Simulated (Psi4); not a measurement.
# Run report: PHF2, property calculation

System: PHF2 (difluorophosphine), SMILES FPF.
Method: TPSSh/aug-cc-pVTZ, RKS, dispersion D3(BJ) (Psi4 1.11).

The run did not end well. The geometry comes from this level: GFN2-xTB.

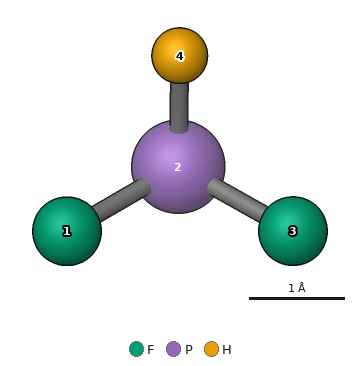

Figure 1. The structure as given in the input (ball-and-stick view, seen on its broad side; atoms are numbered from 1 in the order of the input).

### Input (f2hp.dat)
```
memory 1600 mb

molecule {
  F
  P 1 1.616743
  F 2 1.616712 1 94.74837
  H 2 1.418362 3 92.61156 1 92.79116
}

set reference rks
set scf_type cd
set orbital_optimizer_package ooo
set cholesky_tolerance 1e-06

energy_value, wavefunction = energy('tpssh-d3(bj)/aug-cc-pVTZ', return_wfn=True)
oeprop(wavefunction, 'MAYER_INDICES', 'MBIS_CHARGES', title='TPSSH-D3(BJ)')
print_variables()
```

Launched with:
```bash
psi4 f2hp.dat f2hp.out -n 1
```

### The program's output
```
Psi4 1.11 release

   => Loading Basis Set <=

    Name: AUG-CC-PVTZ
    Role: ORBITAL
    Keyword: BASIS

   => TPSSH-D3(BJ): Empirical Dispersion <=

        s6 =       1.000000
        s8 =       2.238200
        a1 =       0.452900
        a2 =       4.655000

         ---------------------------------------------------------
                                   SCF
                              RKS Reference
                        1 Threads,   1525 MiB Core
         ---------------------------------------------------------

  ==> Geometry <==

    Molecular point group: c1
    Full point group: C1

    Geometry (in Angstrom), charge = 0, multiplicity = 1:

       Center              X                  Y                   Z               Mass
    ------------   -----------------  -----------------  -----------------  -----------------
         F            0.020381748651     0.436404173817    -1.215061149114    18.998403162730
         P            0.020381748651     0.436404173817     0.401681850886    30.973761998420
         F            0.020381748651    -1.174759040855     0.535513037956    18.998403162730
         H           -1.394826227707     0.506520884002     0.465091579227     1.007825032230

  Running in c1 symmetry.

  Rotational constants: A =      0.73525  B =      0.30261  C =      0.22550 [cm^-1]
  Rotational constants: A =  22042.27325  B =   9071.98468  C =   6760.21741 [MHz]
  Nuclear repulsion =  116.320287340237300

  Charge       = 0
  Multiplicity = 1
  Electrons    = 34
  Nalpha       = 17
  Nbeta        = 17

  ==> Algorithm <==

  SCF Algorithm Type is CD.
  DIIS enabled.
  MOM disabled.
  Fractional occupation disabled.
  Guess Type is SAD.
  Energy threshold   = 1.00e-06
  Density threshold  = 1.00e-06
  Integral threshold = 1.00e-12

  ==> Primary Basis <==

  Basis Set: AUG-CC-PVTZ
    Blend: AUG-CC-PVTZ
    Number of shells: 53
    Number of basis functions: 165
    Number of Cartesian functions: 194
    Spherical Harmonics?: true
    Max angular momentum: 3

  ==> DFT Potential <==

   => LibXC <=

    Version 7.1.2

   => Composite Functional: TPSSH-D3BJ2B <=

    TPSSh-d3bj2b Hyb-GGA Exchange-Correlation Functional

    Deriv               =              1
    GGA                 =           TRUE
    Meta                =           TRUE

    Exchange Hybrid     =           TRUE
    MP2 Hybrid          =          FALSE

   => Exchange Functionals <=

    0.9000   Tao, Perdew, Staroverov & Scuseria

   => Exact (HF) Exchange <=

    0.1000               HF

   => Correlation Functionals <=

    1.0000   Tao, Perdew, Staroverov & Scuseria

   => LibXC Density Thresholds  <==

    XC_HYB_MGGA_XC_TPSSH:  1.00E-15

   => Molecular Quadrature <=

    Radial Scheme          =       TREUTLER
    Pruning Scheme         =           NONE
    Nuclear Scheme         =       TREUTLER

    Blocking Scheme        =         OCTREE
    BS radius alpha        =              1
    Pruning alpha          =              1
    Radial Points          =             75
    Spherical Points       =            302
    Total Points           =          88692
    Total Blocks           =            727
    Max Points             =            256
    Max Functions          =            165
    Weights Tolerance      =       1.00E-15

  ==> Integral Setup <==

RuntimeError:
Fatal Error: Cholesky: Memory constraints exceeded. Fire your theorist.

Printing out the relevant lines from the Psithon --> Python processed input file:
    core.IO.set_default_namespace("")
    core.set_global_option("REFERENCE", "rks")
    core.set_global_option("SCF_TYPE", "cd")
    core.set_global_option("ORBITAL_OPTIMIZER_PACKAGE", "ooo")
    core.set_global_option("CHOLESKY_TOLERANCE", 1e-06)
--> energy_value, wavefunction = energy('tpssh-d3(bj)/aug-cc-pVTZ', return_wfn=True)
    oeprop(wavefunction, 'MAYER_INDICES', 'MBIS_CHARGES', title='TPSSH-D3(BJ)')
    print_variables()

!----------------------------------------------------------------------------------!
!                                                                                  !
! Fatal Error: Cholesky: Memory constraints exceeded. Fire your theorist.          !
!                                                                                  !
!----------------------------------------------------------------------------------!

    Psi4 run time: 0:00:08.69
```

### Outcome

- outcome: ended with an error
- hardware: 1 thread of Intel Xeon (Granite Rapids), 64 GiB of memory available, shared host
- wall time: 9.9 s
- peak memory: 0.44 GiB

### What went wrong

Settings chosen away from the usual ones: orbital_optimizer_package set to ooo; cholesky_tolerance set to 1e-06. The run ended with an error: “Fatal Error: Cholesky: Memory constraints exceeded. Fire your theorist.”
